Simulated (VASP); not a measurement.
# BaZrO3: structure and properties in VASP, part 2 of 4

What structure and properties does PBE + D3(BJ) give BaZrO3, and how near are they to the measured ones? The start is a cell from a database of measured crystal structures.

VASP 6.6.1; PBE with D3(BJ); plane waves and PAW (Ba_sv, Zr_sv, O).

So far, gap on the k-mesh (eV): step 2 (relaxing cell and atoms (PBE + D3(BJ))) 3.26. The relaxed cell has a = 4.212 Å (conventional setting).

**4. Density, ELF and potential (PBE + D3(BJ))**

The relaxed cell gets a fresh self-consistent run, on a basis set for its own volume, to fix the density and to check the remaining stress.

INCAR reads:

```
SYSTEM = BaZrO3
PREC = Accurate
ENCUT = 520
EDIFF = 1E-06
NELM = 100
ISMEAR = 0
SIGMA = 0.05
LREAL = .FALSE.
ALGO = Normal
GGA = PE
IVDW = 12
NBANDS = 26
LASPH = .TRUE.
LORBIT = 11
LWAVE = .FALSE.
LCHARG = .TRUE.
ISIF = 2
LELF = .TRUE.
LVHAR = .TRUE.
```

POSCAR reads:

```
BaZrO3
1.0
    4.2120241836      0.0000000000      0.0000000000
    0.0000000000      4.2120241836      0.0000000000
    0.0000000000      0.0000000000      4.2120241836
Ba Zr O
1 1 3
Direct
    0.0000000000      0.0000000000      0.0000000000
    0.5000000000      0.5000000000      0.5000000000
    0.0000000000      0.5000000000      0.5000000000
    0.5000000000      0.0000000000      0.5000000000
    0.5000000000      0.5000000000      0.0000000000
```

KPOINTS reads:

```
Automatic mesh
0
Gamma
5 5 5
0 0 0
```

PAW data sets: Ba_sv, Zr_sv and O (PBE family, release 64).

Command:

```
$ mpirun -np 4 vasp_std
```

Log:

```text
[banner, memory and clock lines left out]
running    4 mpi-ranks, on    1 nodes
 distrk:  each k-point on    4 cores,    1 groups
 distr:  one band on    1 cores,    4 groups

 POSCAR found type information on POSCAR BaZrO
 POSCAR found :  3 types and       5 ions
 LDA part: xc-table for (Slater+PW92), standard interpolation
|                                                                             |
|           W    W    AA    RRRRR   N    N  II  N    N   GGGG   !!!           |
|           W    W   A  A   R    R  NN   N  II  NN   N  G    G  !!!           |
|           W    W  A    A  R    R  N N  N  II  N N  N  G       !!!           |
|           W WW W  AAAAAA  RRRRR   N  N N  II  N  N N  G  GGG   !            |
|           WW  WW  A    A  R   R   N   NN  II  N   NN  G    G                |
|           W    W  A    A  R    R  N    N  II  N    N   GGGG   !!!           |
|                                                                             |
|     The number of bands has been changed from the values supplied in        |
|     The orbitals not found in the WAVECAR file will be initialized with     |
|     random numbers, which is usually adequate. For correlated               |
|     calculations, however, you should redo the groundstate calculation.     |
|     I found NBANDS = 26. Now, NBANDS = 28.                                  |
|                                                                             |

 POSCAR, INCAR and KPOINTS ok, starting setup
 FFT: planning ... GRIDC
 FFT: planning ... GRID_SOFT
 FFT: planning ... GRID
 WAVECAR not read
 entering main loop
       N       E                     dE             d eps       ncg     rms          rms(c)
DAV:   1     0.308187360497E+03    0.30819E+03   -0.21832E+04   560   0.141E+03
DAV:   2    -0.274921052149E+02   -0.33568E+03   -0.32582E+03   688   0.352E+02
DAV:   3    -0.486594780097E+02   -0.21167E+02   -0.21058E+02   852   0.824E+01
DAV:   4    -0.493183774795E+02   -0.65890E+00   -0.65760E+00   752   0.113E+01
DAV:   5    -0.493281008442E+02   -0.97234E-02   -0.97223E-02   780   0.116E+00    0.281E+01
DAV:   6    -0.417674386637E+02    0.75607E+01   -0.38307E+01   640   0.381E+01    0.123E+01
DAV:   7    -0.417253722222E+02    0.42066E-01   -0.30769E+00   752   0.915E+00    0.753E+00
DAV:   8    -0.417169222069E+02    0.84500E-02   -0.41165E-01   692   0.444E+00    0.787E-01
DAV:   9    -0.417109709059E+02    0.59513E-02   -0.75297E-02   744   0.147E+00    0.542E-01
DAV:  10    -0.417127705808E+02   -0.17997E-02   -0.18542E-02   772   0.109E+00    0.273E-01
DAV:  11    -0.417122731055E+02    0.49748E-03   -0.25342E-03   676   0.387E-01    0.389E-02
DAV:  12    -0.417123323616E+02   -0.59256E-04   -0.19909E-04   660   0.967E-02    0.455E-02
DAV:  13    -0.417123307836E+02    0.15780E-05   -0.29995E-05   808   0.371E-02    0.535E-03
DAV:  14    -0.417123310291E+02   -0.24549E-06   -0.47669E-06   668   0.149E-02
   1 F= -.42923087E+02 E0= -.42923087E+02  d E =-.284277E-16
```

The job ended after 16 s (4 MPI ranks of AMD EPYC 7R13 (Zen 3), shared host; peak memory 0.45 GiB; 62 s of CPU time).

OUTCAR, selected parts (step 4):

```text
The static configuration has the point symmetry O_h .

 Found     10 irreducible k-points:

   k-points           NKPTS =     10   k-points in BZ     NKDIM =     10   number of bands    NBANDS=     28

   NELECT =      40.0000    total number of electrons

 E-fermi :   3.8649

 k-point     1 :       0.0000    0.0000    0.0000
  band No.  band energies     occupation
    ...
     16       2.7216      2.00000
     17       2.7216      2.00000
     18       3.4448      2.00000
     19       3.4448      2.00000
     20       3.4448      2.00000
     21       6.8404      0.00000
     22       6.8404      0.00000
     23       6.8404      0.00000
     24       8.3198      0.00000
     25       8.3198      0.00000
    ...

 k-point     2 :       0.2000    0.0000    0.0000
  band No.  band energies     occupation
    ...
     16       2.3961      2.00000
     17       2.4596      2.00000
     18       2.6389      2.00000
     19       3.3322      2.00000
     20       3.3322      2.00000
     21       6.9724      0.00000
     22       7.6558      0.00000
     23       7.6558      0.00000
     24       8.9027      0.00000
     25       8.9361      0.00000
    ...

 Edisp (eV)   -1.21076

  Total      -0.00464    -0.00464    -0.00464    -0.00000     0.00000     0.00000
  in kB      -0.09941    -0.09941    -0.09941    -0.00000     0.00000     0.00000
  external pressure =       -0.10 kB  Pullay stress =        0.00 kB

  FREE ENERGIE OF THE ION-ELECTRON SYSTEM (eV)
  ---------------------------------------------------
  free  energy   TOTEN  =       -42.9230872987 eV

  energy  without entropy=      -42.9230872987  energy(sigma->0) =      -42.92308730

 total charge
# of ion       s       p       d       tot
------------------------------------------
    1        2.001   5.633   0.263   7.897
    2        2.196   6.082   1.411   9.689
    3        1.561   3.480   0.000   5.041
    4        1.561   3.480   0.000   5.041
    5        1.561   3.480   0.000   5.041
--------------------------------------------------
tot          8.879  22.153   1.674  32.707

[... 8 parts as in an earlier step ...]

[... 5 further parts left out ...]
```

Numbers from this step:

- SCF cycles: 14
- bands: 28
- Fermi energy: 3.865 eV
- pressure: -0.009941 GPa
- gap on the k-mesh: 3.257 eV

Valence electrons inside each PAW sphere by angular momentum. Sphere charges, by row:

| atom | s (e) | p (e) | d (e) | tot (e) |
| --- | --- | --- | --- | --- |
| Ba1 | 2.001 | 5.633 | 0.263 | 7.897 |
| Zr2 | 2.196 | 6.082 | 1.411 | 9.689 |
| O3 | 1.561 | 3.48 | 0 | 5.041 |
| O4 | 1.561 | 3.48 | 0 | 5.041 |
| O5 | 1.561 | 3.48 | 0 | 5.041 |

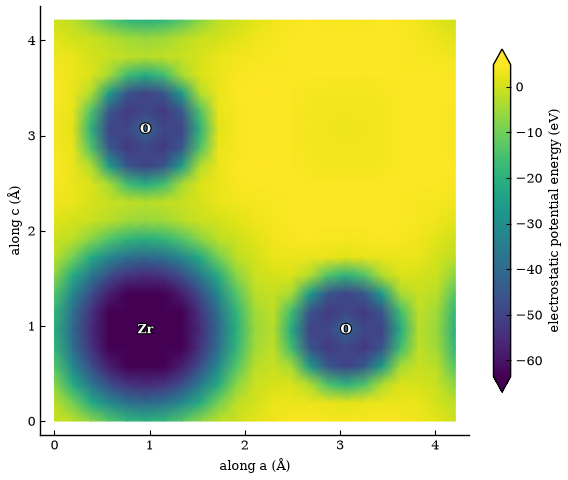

Electrostatic potential energy in the ac plane at fractional y = 0.500, with atoms of Zr and O within 0.2 Å of it. With pseudopotentials it is smooth inside the atoms' cores, unlike the true potential. The map starts off the cell's origin, so that atoms lie inside it.

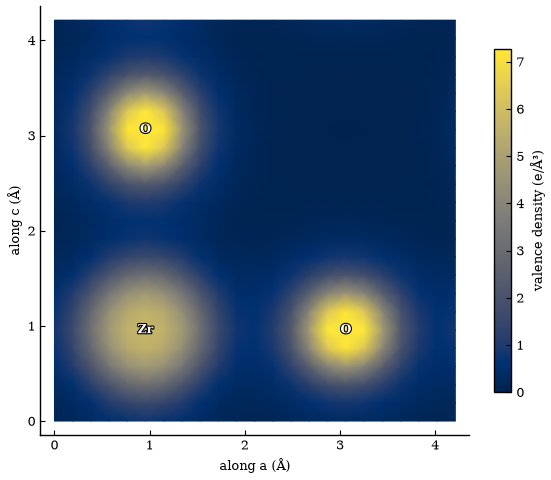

Valence density in the ac plane at fractional y = 0.500, with atoms of Zr and O within 0.2 Å of it. It is the smooth field of the valence electrons, not physical close to the nuclei. The map starts off the cell's origin, so that atoms lie inside it.

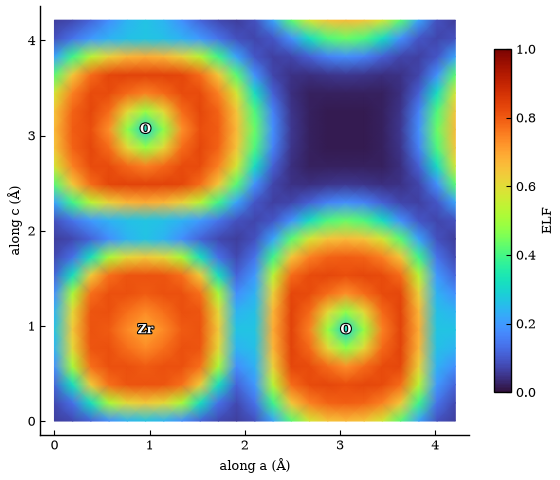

ELF in the ac plane at fractional y = 0.500, with atoms of Zr and O within 0.2 Å of it. It is the smooth field of the valence electrons, not physical close to the nuclei. The map starts off the cell's origin, so that atoms lie inside it.

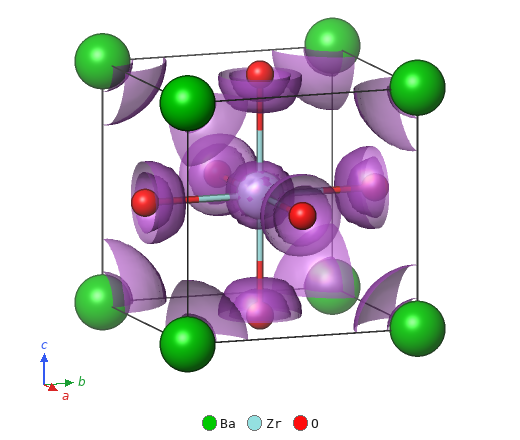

Surface of ELF = 0.81.

In this run the pressure is -0.01 GPa, small enough to go on.

**5. Band structure (PBE + D3(BJ))**

Levels along the symmetry lines show where the bands peak and cross; KPOINTS_OPT computes them in the converged potential.

INCAR reads:

```
SYSTEM = BaZrO3
PREC = Accurate
ENCUT = 520
EDIFF = 1E-06
NELM = 100
ISMEAR = 0
SIGMA = 0.05
LREAL = .FALSE.
ALGO = Normal
GGA = PE
IVDW = 12
NBANDS = 35
LASPH = .TRUE.
LORBIT = 11
LWAVE = .FALSE.
LCHARG = .FALSE.
KPAR = 4
```

POSCAR is that of step 4.

KPOINTS is that of step 4.

KPOINTS_OPT reads:

```
Line mode
16
Line-mode
Reciprocal
  0.00000000   0.00000000   0.00000000 GAMMA
  0.00000000   0.50000000   0.00000000 X

  0.00000000   0.50000000   0.00000000 X
  0.50000000   0.50000000   0.00000000 M

  0.50000000   0.50000000   0.00000000 M
  0.00000000   0.00000000   0.00000000 GAMMA

  0.00000000   0.00000000   0.00000000 GAMMA
  0.50000000   0.50000000   0.50000000 R

  0.50000000   0.50000000   0.50000000 R
  0.00000000   0.50000000   0.00000000 X

  0.50000000   0.50000000   0.00000000 M
  0.50000000   0.50000000   0.50000000 R
```

Command:

```
$ mpirun -np 4 vasp_std
```

Log:

```text
[... set-up lines as in an earlier step ...]
 entering main loop
       N       E                     dE             d eps       ncg     rms          rms(c)
DAV:   1     0.291560263542E+03    0.29156E+03   -0.21217E+04   700   0.112E+03
DAV:   2    -0.288576466813E+02   -0.32042E+03   -0.30632E+03   871   0.297E+02
DAV:   3    -0.487825666996E+02   -0.19925E+02   -0.19769E+02  1045   0.662E+01
DAV:   4    -0.493207711838E+02   -0.53820E+00   -0.53602E+00   954   0.835E+00
DAV:   5    -0.493281545676E+02   -0.73834E-02   -0.73828E-02   935   0.824E-01    0.281E+01
DAV:   6    -0.419123610062E+02    0.74158E+01   -0.21758E+01   765   0.305E+01    0.105E+01
DAV:   7    -0.417419066851E+02    0.17045E+00   -0.17868E+00   881   0.709E+00    0.852E+00
DAV:   8    -0.417349563583E+02    0.69503E-02   -0.43279E-01   808   0.478E+00    0.313E+00
DAV:   9    -0.417103742154E+02    0.24582E-01   -0.69392E-02   796   0.172E+00    0.569E-01
DAV:  10    -0.417123236380E+02   -0.19494E-02   -0.80503E-03   847   0.644E-01    0.151E-01
DAV:  11    -0.417122689836E+02    0.54654E-04   -0.66787E-04   786   0.184E-01    0.363E-02
DAV:  12    -0.417123329851E+02   -0.64002E-04   -0.12064E-04   794   0.617E-02    0.376E-02
DAV:  13    -0.417123311525E+02    0.18326E-05   -0.10978E-05   872   0.202E-02    0.588E-03
DAV:  14    -0.417123312188E+02   -0.66230E-07   -0.13805E-06   733   0.773E-03
   1 F= -.42923087E+02 E0= -.42923087E+02  d E =-.737088E-20
 Start KPOINTS_OPT (optional k-point list driver)
k-point batch [1-10\96]
       N       E                     dE             ncg
DAV:   1    -0.160276860698E+03   -0.23986E+04      700
DAV:   2    -0.310553051126E+04   -0.29453E+04      851
DAV:   3    -0.328311529610E+04   -0.17758E+03     1016
DAV:   4    -0.328675118970E+04   -0.36359E+01     1048
DAV:   5    -0.328679286639E+04   -0.41677E-01      904
DAV:   6    -0.328679316016E+04   -0.29377E-03      879
DAV:   7    -0.328679316633E+04   -0.61704E-05      826
DAV:   8    -0.328679316644E+04   -0.11131E-06      650
[...]
k-point batch [91-96\96]
       N       E                     dE             ncg
DAV:   1     0.556763132262E+04   -0.87984E+04      420
DAV:   2     0.368130240340E+04   -0.18863E+04      500
DAV:   3     0.355020716468E+04   -0.13110E+03      728
DAV:   4     0.354755443655E+04   -0.26527E+01      565
DAV:   5     0.354749194977E+04   -0.62487E-01      551
DAV:   6     0.354749158457E+04   -0.36521E-03      544
DAV:   7     0.354749158160E+04   -0.29701E-05      516
DAV:   8     0.354749158157E+04   -0.25695E-07      360
```

Wall time 85 s (4 MPI ranks); peak memory 0.77 GiB; 5.5 min of CPU time.

Parts of OUTCAR (step 5):

```text
   k-points           NKPTS =     10   k-points in BZ     NKDIM =     10   number of bands    NBANDS=     35

   NELECT =      40.0000    total number of electrons

 E-fermi :   3.8990

 k-point     1 :       0.0000    0.0000    0.0000
  band No.  band energies     occupation
    ...
     16       2.7211      2.00000
     17       2.7211      2.00000
     18       3.4444      2.00000
     19       3.4444      2.00000
     20       3.4444      2.00000
     21       6.8407      0.00000
     22       6.8407      0.00000
     23       6.8407      0.00000
     24       8.3197      0.00000
     25       8.3197      0.00000
    ...

 Edisp (eV)   -1.21076

  Total      -0.00115    -0.00115    -0.00115     0.00000     0.00000    -0.00000
  in kB      -0.02471    -0.02471    -0.02471     0.00000     0.00000    -0.00000
  external pressure =       -0.02 kB  Pullay stress =        0.00 kB

  FREE ENERGIE OF THE ION-ELECTRON SYSTEM (eV)
  ---------------------------------------------------
  free  energy   TOTEN  =       -42.9230874884 eV

  energy  without entropy=      -42.9230874884  energy(sigma->0) =      -42.92308749

[... 8 parts as in an earlier step ...]

[... 9 further parts left out ...]
```

Numbers from this step:

| Property | Result |
| --- | --- |
| bands | 35 |
| Fermi energy | 3.899 eV |
| pressure | -0.002471 GPa |
| least gap on mesh and path | 3.156 eV |
| least direct gap on mesh and path | 3.396 eV |
| valence top at k | 0.5, 0.5, 0.5 |

Electronic bands along the path, in eV, zero at the valence-band top; v1 is the highest filled band, c1 the lowest empty one:

| point | v4 | v3 | v2 | v1 | c1 | c2 | c3 | c4 |
| --- | --- | --- | --- | --- | --- | --- | --- | --- |
| Γ | -0.96 | -0.24 | -0.24 | -0.24 | 3.16 | 3.16 | 3.16 | 4.64 |
| X | -1.71 | -1.64 | -0.47 | -0.47 | 3.59 | 5.61 | 5.61 | 6.38 |
| M | -0.93 | -0.93 | -0.82 | -0.08 | 5.58 | 5.58 | 6.37 | 6.41 |
| Γ | -0.96 | -0.24 | -0.24 | -0.24 | 3.16 | 3.16 | 3.16 | 4.64 |
| R | -2.53 | 0.00 | 0.00 | 0.00 | 5.92 | 5.92 | 5.92 | 6.87 |
| X | -1.71 | -1.64 | -0.47 | -0.47 | 3.59 | 5.61 | 5.61 | 6.38 |
| jump to M | -0.93 | -0.93 | -0.82 | -0.08 | 5.58 | 5.58 | 6.37 | 6.41 |
| R | -2.53 | 0.00 | 0.00 | 0.00 | 5.92 | 5.92 | 5.92 | 6.87 |

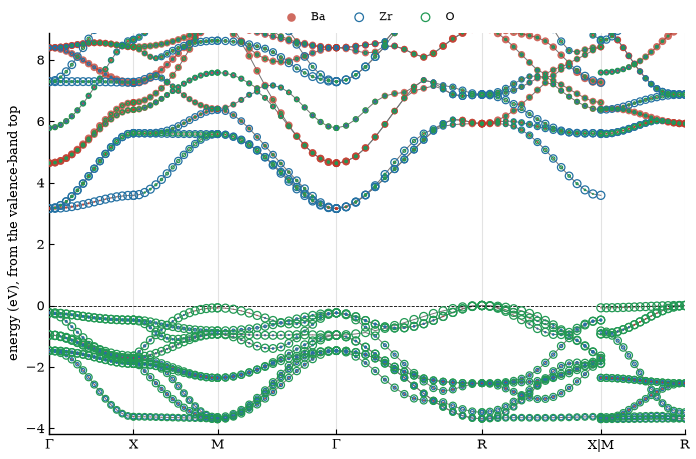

Electronic bands along the path; dots are coloured as in the legend, and their area grows with the weight.

The path lowers the gap by 0.10 eV against the mesh alone, so a band edge lies off the mesh.

The path shows an indirect gap of 3.16 eV (valence top at R, conduction bottom at Γ). The least direct gap is 3.40 eV.

**6. Total and projected DOS (PBE + D3(BJ))**

Here the states are counted by energy and projected on the atoms. The mesh is finer than in the run before.

Changes to INCAR since step 5:

```diff
@@ -5,3 +5,3 @@
 NELM = 100
-ISMEAR = 0
+ISMEAR = -5
 SIGMA = 0.05
@@ -17 +17,2 @@
 KPAR = 4
+NEDOS = 2001
```

POSCAR is that of step 5.

KPOINTS reads:

```
Automatic mesh
0
Gamma
7 7 7
0 0 0
```

Command:

```
$ mpirun -np 4 vasp_std
```

Log:

```text
[... set-up lines as in an earlier step ...]
 entering main loop
       N       E                     dE             d eps       ncg     rms          rms(c)
DAV:   1     0.278191646813E+03    0.27819E+03   -0.21164E+04  1400   0.112E+03
DAV:   2    -0.302664543852E+02   -0.30846E+03   -0.29507E+03  1740   0.293E+02
DAV:   3    -0.488275928917E+02   -0.18561E+02   -0.18422E+02  2130   0.634E+01
DAV:   4    -0.493218602207E+02   -0.49427E+00   -0.49279E+00  1968   0.809E+00
DAV:   5    -0.493282197735E+02   -0.63596E-02   -0.63590E-02  1843   0.809E-01    0.281E+01
DAV:   6    -0.419171786108E+02    0.74110E+01   -0.22201E+01  1557   0.305E+01    0.106E+01
DAV:   7    -0.417429727437E+02    0.17421E+00   -0.17677E+00  1769   0.706E+00    0.853E+00
DAV:   8    -0.417371343042E+02    0.58384E-02   -0.44323E-01  1620   0.482E+00    0.321E+00
DAV:   9    -0.417119647512E+02    0.25170E-01   -0.69192E-02  1598   0.173E+00    0.551E-01
DAV:  10    -0.417138744110E+02   -0.19097E-02   -0.82062E-03  1694   0.649E-01    0.147E-01
DAV:  11    -0.417138188411E+02    0.55570E-04   -0.68355E-04  1606   0.186E-01    0.362E-02
DAV:  12    -0.417138828132E+02   -0.63972E-04   -0.12122E-04  1538   0.622E-02    0.392E-02
DAV:  13    -0.417138807647E+02    0.20486E-05   -0.11160E-05  1746   0.206E-02    0.550E-03
DAV:  14    -0.417138808473E+02   -0.82575E-07   -0.14115E-06  1467   0.793E-03
   1 F= -.42924637E+02 E0= -.42924637E+02  d E =0.000000E+00
```

Wall time 31 s (4 MPI ranks); peak memory 0.76 GiB; 2 min of CPU time.

OUTCAR, selected parts (step 6):

```text
   k-points           NKPTS =     20   k-points in BZ     NKDIM =     20   number of bands    NBANDS=     35

   NELECT =      40.0000    total number of electrons

 E-fermi :   3.6479

 k-point     1 :       0.0000    0.0000    0.0000
  band No.  band energies     occupation
    ...
     16       2.7206      2.00000
     17       2.7206      2.00000
     18       3.4439      2.00000
     19       3.4439      2.00000
     20       3.4439      2.00000
     21       6.8415      0.00000
     22       6.8415      0.00000
     23       6.8415      0.00000
     24       8.3195      0.00000
     25       8.3195      0.00000
    ...

 Edisp (eV)   -1.21076

  Total      -0.00352    -0.00352    -0.00352     0.00000     0.00000    -0.00000
  in kB      -0.07544    -0.07544    -0.07544     0.00000     0.00000    -0.00000
  external pressure =       -0.08 kB  Pullay stress =        0.00 kB

  FREE ENERGIE OF THE ION-ELECTRON SYSTEM (eV)
  ---------------------------------------------------
  free  energy   TOTEN  =       -42.9246371169 eV

  energy  without entropy=      -42.9246371169  energy(sigma->0) =      -42.92463712

[... 7 parts as in an earlier step ...]

[... 10 further parts left out ...]
```

Numbers from this step:

- irreducible k-points: 20
- Fermi energy: 3.648 eV
- pressure: -0.007544 GPa
- valence top at k: 0.4286, 0.4286, 0.4286
- gap on the k-mesh: 3.211 eV
- least direct gap on the k-mesh: 3.398 eV

The density of states has structure finer than the step of the table below, so its rows give means over 1 eV, whole bins alone (the curve runs from -12.0 to 7.29 eV). Peaks (eV: height): total -10.5: 18.2, -3.5: 9.62, -2.2: 7.92, -0.8: 11.0; O p -3.5: 5.04, -2.2: 3.97, -1.3: 3.54, -0.8: 7.26; Zr d -3.5: 2.19, 5.6: 3.35; Ba d 5.9: 0.858, 7.0: 1.70; Ba p -10.5: 16.1.

States under -12.0 eV and over 7.3 eV are left out. Density of states against energy, zero at the valence-band top; means over each step; 7 of 8 lines; values in states/eV/cell:

| energy (eV) | total | O p | Zr d | Ba d | Ba p | Zr s | O s |
| --- | --- | --- | --- | --- | --- | --- | --- |
| -11 | 2.20 | 0.0225 | 0.00487 | 4.8e-4 | 1.91 | 5.4e-5 | 0.0343 |
| -10 | 3.80 | 0.0193 | 0.00464 | 3.8e-4 | 3.40 | 2.8e-4 | 0.0714 |
| -9 | 0 | 0 | 0 | 0 | 0 | 0 | 0 |
| -8 | 0 | 0 | 0 | 0 | 0 | 0 | 0 |
| -7 | 0 | 0 | 0 | 0 | 0 | 0 | 0 |
| -6 | 0 | 0 | 0 | 0 | 0 | 0 | 0 |
| -5 | 0 | 0 | 0 | 0 | 0 | 0 | 0 |
| -4 | 0.523 | 0.274 | 0.119 | 0.00181 | 7.5e-4 | 0.0170 | 5.3e-4 |
| -3 | 3.96 | 2.00 | 0.585 | 0.0364 | 0.0411 | 0.0981 | 0.00938 |
| -2 | 5.80 | 3.03 | 0.453 | 0.129 | 0.138 | 0.0344 | 0.00831 |
| -1 | 5.68 | 3.65 | 0.0982 | 0.0693 | 0.0660 | 0.0224 | 0.0156 |
| 0 | 2.02 | 1.41 | 0.0123 | 0.0179 | 0.0114 | 1.7e-4 | 0.00174 |
| 1 | 0 | 0 | 0 | 0 | 0 | 0 | 0 |
| 2 | 0 | 0 | 0 | 0 | 0 | 0 | 0 |
| 3 | 0.0424 | 9.3e-4 | 0.0261 | 0.00287 | 0 | 0 | 2.5e-6 |
| 4 | 1.10 | 0.0725 | 0.678 | 0.0538 | 6.4e-4 | 5.4e-5 | 0.00117 |
| 5 | 2.53 | 0.302 | 1.37 | 0.217 | 0.00392 | 2.1e-4 | 0.0115 |
| 6 | 3.26 | 0.375 | 1.22 | 0.673 | 0.00821 | 0.00202 | 0.0458 |

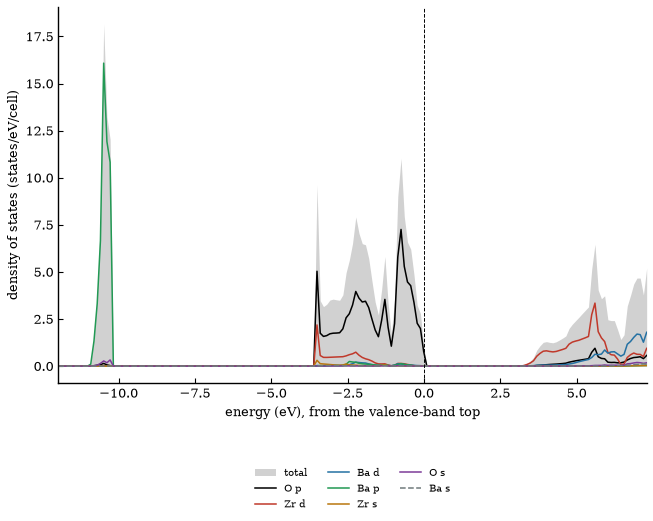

Density of states against energy.

The gap on this mesh is 3.21 eV, over the 3.16 eV of the band run, since this mesh misses a band edge. In the top eV of the valence band the largest shares in the PAW spheres are O p 67 %. The rest lies in smaller channels or between the spheres.

[end of part 2 of 4]

[Lines on the potential files, build, host, timing and source positions are cut from VASP's logs without a mark.]

[Logs are printed without paths, hosts, clocks, repeated set-up lines and the standing remarks that a program may print on its own settings, such as how far it seeks lower states.]

[Hosts, paths, dates, database ids (printed as entryN), source tags and the programs' standing remarks are cut or masked in the printed files.]

[A measured line is paired with the nearest computed mode of its activity, which favours agreement.]

[In band tables of VASP the shares of atoms and orbitals are scaled to a sum of 1 inside the atoms' spheres.]
